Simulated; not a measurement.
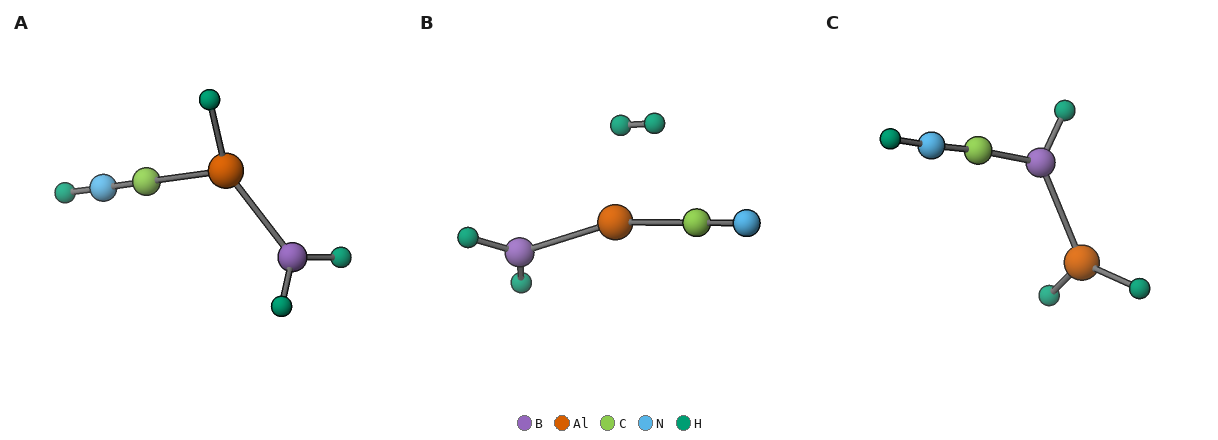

3 stationary structures of one formula. Charge +1, singlet. Geometries: PBE0-D4/def2-TZVP. Electronic energies: ωB97M-V/def2-TZVPP, without zero-point energy. No frequency run is at hand to confirm each as a minimum. Each is one conformer, not always the lowest.

Rank them by energy, lowest first.

Answer. A is lowest (Cs); C lies 12.0 kcal/mol above it (Cs), B lies 27.5 kcal/mol above it (Cs).

Time and hardware: 3 timed runs behind this (wB97M-V/def2-TZVPP; inputs of 8 atoms) needed 7 to 7.5 s of wall time each, on 2 threads of Arm Neoverse V2. The hosts were shared, and the program was a development build.
